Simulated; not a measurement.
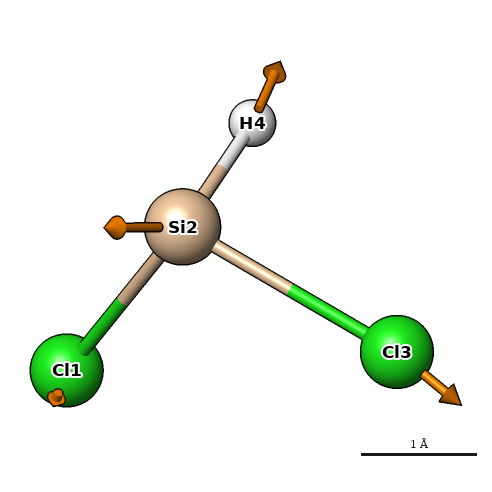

Arrows show the forces on the atoms, 1 Å of arrow for 1 eV/Å; forces under a tenth of the largest aren't drawn. The species has charge −1 and is a spin singlet. Level of theory: PBE0-D4/def2-TZVPPD.

> On which atom is the force largest, and how large is it?

On Si2: 0.75 eV/Å.

> Along which bond is the force strongest?

Si2–H4, now 1.491 Å: the forces push its atoms apart, so a first step downhill lengthens it.

List the force components in the frame of the picture (x right, y up, z towards the viewer), in eV/Å.

```tsv
atom	Fx	Fy	Fz
Cl1	−0.05	−0.13	−0.15
Si2	−0.49	0.00	0.57
Cl3	0.35	−0.29	0.06
H4	0.19	0.43	−0.48
```

Timing: the PBE0-D4/def2-TZVPPD run behind this (4 atoms in its input) took 1.8 s of wall time on 4 threads (processor not recorded). The program was a development build.
